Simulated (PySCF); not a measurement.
# C4H8GeO2: NMR shielding calculation

System: C4H8GeO2, SMILES C=C([O][GeH3])C(C)=O.
Method: GIAO wB97X/pcSseg-1 NMR shielding, non-relativistic, IEF-PCM benzene (PySCF 2.14.0).

The geometry comes from this level: GFN2-xTB. It belongs to a series of runs on one base structure; here: solvent benzene; wB97X/pcSseg-1. Figures and captions count atoms from 1; the log counts them from 0 in places.

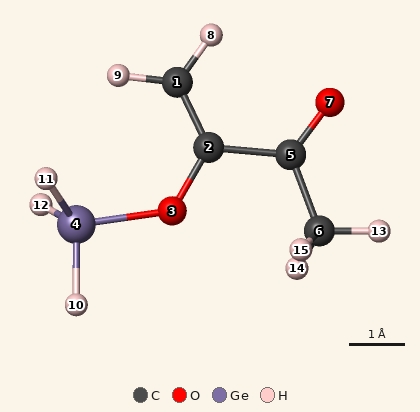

**Figure 1.** The structure (ball-and-stick view, seen at a tilt; atoms are numbered from 1 in the order of the input). Sticks mark near contacts.

### Input
```
{"job": {"kind": "nmr", "xc": "wB97X", "basis": "pcSseg-1", "solvent": "benzene", "pop": true}, "charge": 0, "multiplicity": 1}
C      0.197181     1.041290     1.536283
C     -0.185942     0.281862     0.511510
O      0.622026    -0.148875    -0.486271
Ge     2.344533     0.163480    -0.702601
C     -1.611173    -0.164126     0.398190
C     -1.918651    -1.015262    -0.799747
O     -2.437462     0.150227     1.222475
H     -0.522580     1.331324     2.279395
H      1.217537     1.376829     1.643445
H      2.553761    -0.594588    -1.964940
H      2.571607     1.640011    -0.840059
H      3.103758    -0.390071     0.467247
H     -2.968536    -1.294379    -0.800660
H     -1.293750    -1.905972    -0.779940
H     -1.676724    -0.463760    -1.706238
```

The first line tells a small driver script what to run in PySCF; the rest is the geometry in Å.

Launch command:
```bash
OMP_NUM_THREADS=1 python <driver script> task.json out
```

### Log
```
coarse grid: 58272 points
cycle   1  E = -2384.1603056849  dE =  5.452e-01  |g| = 1.301e+00  |ddm| = 3.574e+00
cycle   2  E = -2384.0477957698  dE =  1.125e-01  |g| = 1.544e+00  |ddm| = 2.038e+00
cycle   3  E = -2384.3933131683  dE = -3.455e-01  |g| = 1.533e-01  |ddm| = 1.283e+00
cycle   4  E = -2384.3968331390  dE = -3.520e-03  |g| = 7.597e-02  |ddm| = 1.363e-01
cycle   5  E = -2384.3975793238  dE = -7.462e-04  |g| = 1.170e-02  |ddm| = 6.637e-02
cycle   6  E = -2384.3976179838  dE = -3.866e-05  |g| = 7.895e-03  |ddm| = 1.940e-02
cycle   7  E = -2384.3976322628  dE = -1.428e-05  |g| = 1.837e-03  |ddm| = 1.057e-02
cycle   8  E = -2384.3976339139  dE = -1.651e-06  |g| = 6.347e-04  |ddm| = 5.321e-03
final grid: 123264 points
cycle   9  E = -2384.3972607133  dE = -8.748e-07  |g| = 5.161e-04  |ddm| = 3.075e-03
cycle  10  E = -2384.3972607390  dE = -2.568e-08  |g| = 5.929e-04  |ddm| = 7.461e-04
cycle  11  E = -2384.3972607970  dE = -5.801e-08  |g| = 7.423e-05  |ddm| = 5.074e-04
cycle  12  E = -2384.3972608017  dE = -4.756e-09  |g| = 4.133e-05  |ddm| = 2.409e-04
cycle  13  E = -2384.3972608025  dE = -7.367e-10  |g| = 1.631e-05  |ddm| = 8.947e-05
```

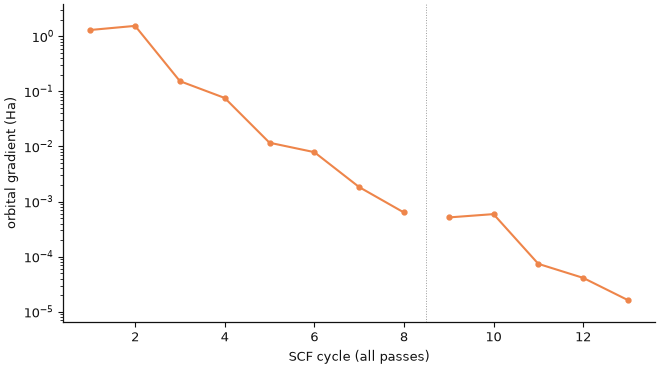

**Figure 2.** Convergence of the self-consistent field: orbital gradient against the SCF cycle. The dotted line marks the change from a coarse to the final integration grid. The first 8 cycles use a coarse grid, the final grid takes over at cycle 9, and the field converges after 13 cycles in all.

```
converged SCF energy = -2384.3972608025

GIAO shielding tensors (ppm)
atom      isotropic    diamagn.    paramagn.     s11        s22        s33       span
  0 C       89.790     258.005    -168.214     -2.324     96.977    174.718    177.042
  1 C       23.424     255.503    -232.080    -86.298     57.538     99.032    185.330
  2 O      256.816     409.068    -152.252    163.125    283.884    323.439    160.314
  3 Ge    1433.741    2756.632   -1322.891   1321.520   1341.480   1638.223    316.704
  4 C      -15.723     248.662    -264.385   -106.659    -37.138     96.628    203.286
  5 C      159.592     250.990     -91.398    140.233    149.951    188.593     48.360
  6 O     -272.448     400.308    -672.757   -801.717   -364.804    349.175   1150.892
  7 H       26.060      32.154      -6.094     23.223     25.714     29.242      6.019
  8 H       27.297      32.962      -5.665     24.729     25.264     31.899      7.170
  9 H       27.002      29.345      -2.343     19.727     23.126     38.153     18.426
 10 H       26.844      29.461      -2.617     20.578     22.318     37.636     17.058
 11 H       26.841      29.459      -2.618     20.577     22.318     37.629     17.053
 12 H       29.818      28.080       1.738     25.963     28.131     35.362      9.399
 13 H       29.210      30.624      -1.414     24.915     30.430     32.283      7.368
 14 H       29.220      30.603      -1.383     24.941     30.400     32.319      7.378
```

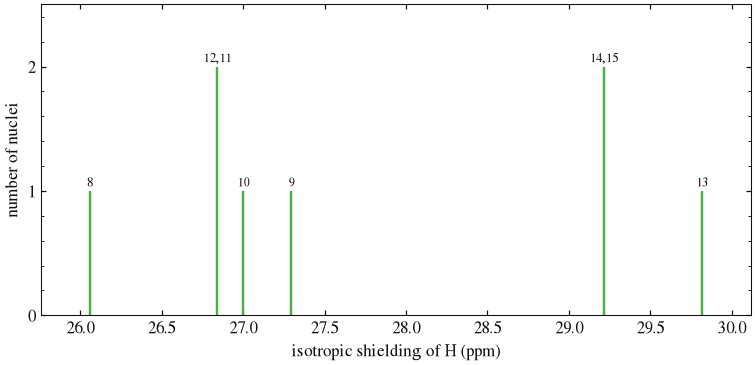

**Figure 3.** Isotropic shieldings of the hydrogen nuclei in this fixed geometry, labelled by atom number; shielding grows to the right, so chemical shift grows to the left. The least shielded is H8 (26.1 ppm), the most shielded H13 (29.8 ppm).

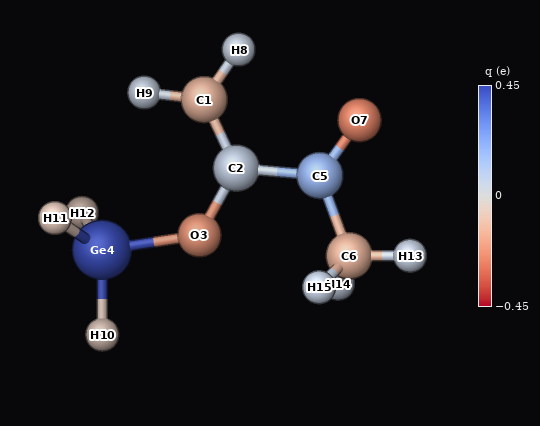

**Figure 4.** Hirshfeld charges, as the colour of each atom (ball-and-stick view, seen at a tilt; atoms are numbered from 1 in the order of the input). By element: C −0.13 to +0.17, O −0.25 to −0.21, Ge +0.43 and H −0.06 to +0.05 e.

### Results in brief

- outcome: converged
- total energy: −2384.397261 hartree
- HOMO: −9.39 eV
- LUMO: 0.81 eV
- dipole moment: 4.39 D
- isotropic shielding, C: −15.7 to 159.6 ppm
- isotropic shielding, O: −272.4 to 256.8 ppm
- isotropic shielding, Ge: 1433.7 ppm
- isotropic shielding, H: 26.1 to 29.8 ppm
- hardware: 1 CPU thread, shared host
- wall time: 38 s
- peak memory: 1.1 GiB

Settings chosen away from the usual ones: solvent benzene; wB97X/pcSseg-1. Spin–orbit coupling is left out, which matters for the heavy atoms.

Hardware used: one thread of Intel Xeon Platinum 8488C. The machine was shared with other jobs.
